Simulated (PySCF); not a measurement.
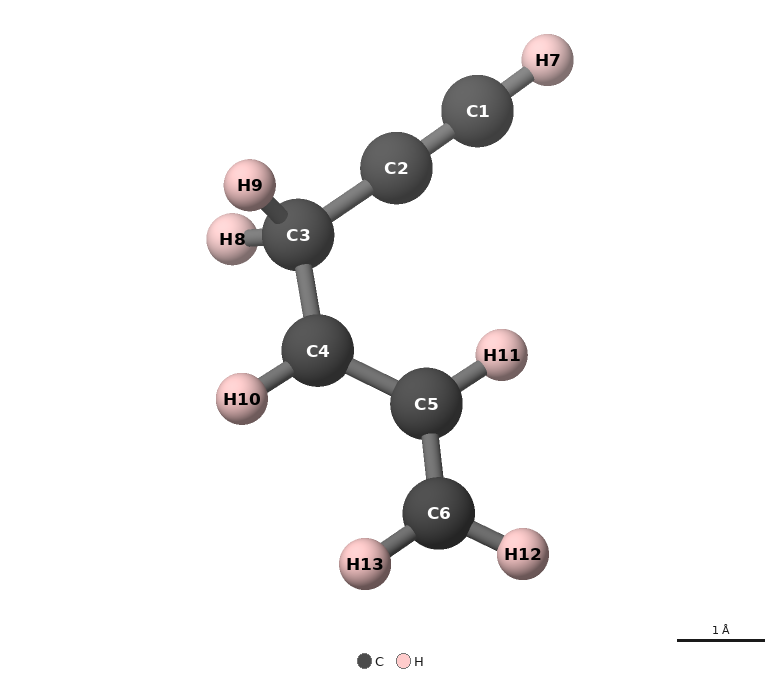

Numbered structure. The species has charge +1 and is a spin singlet. Geometry: an end point of a reaction path computed with GFN2-xTB.

Which atoms are bonded, and how long are the bonds?

| bond | length (Å) | order |
| --- | --- | --- |
| C1–C2 | 1.201 | triple |
| C1–H7 | 1.052 | single |
| C2–C3 | 1.440 | single |
| C3–C4 | 1.442 | single |
| C3–H8 | 1.106 | single |
| C3–H9 | 1.106 | single |
| C4–C5 | 1.399 | delocalised |
| C4–H10 | 1.085 | single |
| C5–C6 | 1.358 | delocalised |
| C5–H11 | 1.083 | single |
| C6–H12 | 1.079 | single |
| C6–H13 | 1.081 | single |

Cost: the PBE0/pcSseg-1 NMR shielding run behind this (13 atoms in its input) took 15 s on one thread of Intel Xeon at 2.8 GHz, with a peak memory of 0.65 GiB. The host was shared with other jobs.
